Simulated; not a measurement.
**Correcting a cheap level on fluorocarbon molecules**

The atomisation enthalpy at 298 K in kJ/mol of 8 fluorocarbon molecules: x at r2SCAN0-D4/def2-TZVPP, y from tabulated heats of molecules and atoms (Active Thermochemical Tables, CRC Handbook of Chemistry and Physics). Shapes, held fixed at every level: PBE0-D4/def2-TZVP. Flexible molecules stand in one conformer, not always the lowest. Computed values hold a harmonic thermal term (PBE0-D4/def2-TZVP) and the atoms' spin-orbit lowering. Programs: an electronic-structure code.

```
                       molecule  x (kJ/mol)  y (kJ/mol)
        CH2F2 (difluoromethane)        1715        1763
        CHF3 (trifluoromethane)        1812        1869
      C2HF3 (trifluoroethylene)        2319        2378
    C2H4F2 (1,2-difluoroethane)        2858        2915
    C2H4F2 (1,1-difluoroethane)        2917           ?
 C2H3F3 (1,1,2-trifluoroethane)        2925        3057
      C2HF5 (pentafluoroethane)        3070        3149
C3H3F3 (3,3,3-trifluoropropene)        3593        3657
```

Q: Fit y = c + s·x to the known rows and predict y for C2H4F2 (1,1-difluoroethane).

A: 
1. Means of the 7 rows: x = 2613.14, y = 2684.0.
2. Σ(Δx)² = 2861059, Σ(Δx·Δy) = 2908853, so the slope is 2908853/2861059 = 1.0167.
3. Intercept: 2684.0 − (1.0167) × 2613.14 = 27.2. The largest residual of the fit is 56.
4. C2H4F2 (1,1-difluoroethane): 27.2 + 1.0167 × 2917 = 2993 kJ/mol.

The tabulated heats give 2965 kJ/mol, so the prediction is off by +28 kJ/mol, within the largest residual. The largest residual belongs to C2H3F3, which stands apart and tilts the line. Uncorrected, r2SCAN0-D4/def2-TZVPP misses it by -48 kJ/mol, and the other rows by 71 on average. The line overshoots: the miss goes from -48 to +28. Left out in turn, the other rows are missed by 22 kJ/mol on average, so much of the error is systematic among these molecules. The heats of C2HF5, C3H3F3 come from older tables and can be uncertain by 10 kJ/mol or more. The tabulated values of C2HF3, C2H3F3 are in doubt (older tables, estimates, or at odds with other calculations) and kept here.

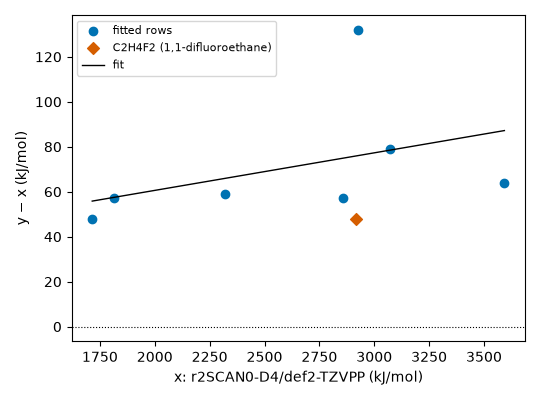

The correction y − x against x, with the fitted line and the withheld molecule.

Wall times with 5 to 9 atoms in the input: r2SCAN0-D4/def2-TZVPP single point (8 runs), 0.8 to 4 s each; PBE0-D4/def2-TZVP vibrational analysis (8 runs), 7 s to 2 min each. They ran on 2 to 4 threads of Arm Neoverse V1 or Arm Neoverse V2 (where recorded). Launch command of the longest: `dft run in.yaml --threads 4 --pin off --events-out ev --progress --plain --max-ram 10444MiB`. The times give a sense of scale, and aren't a controlled comparison. Some hosts were shared, so the times are rough. The program was a development build.
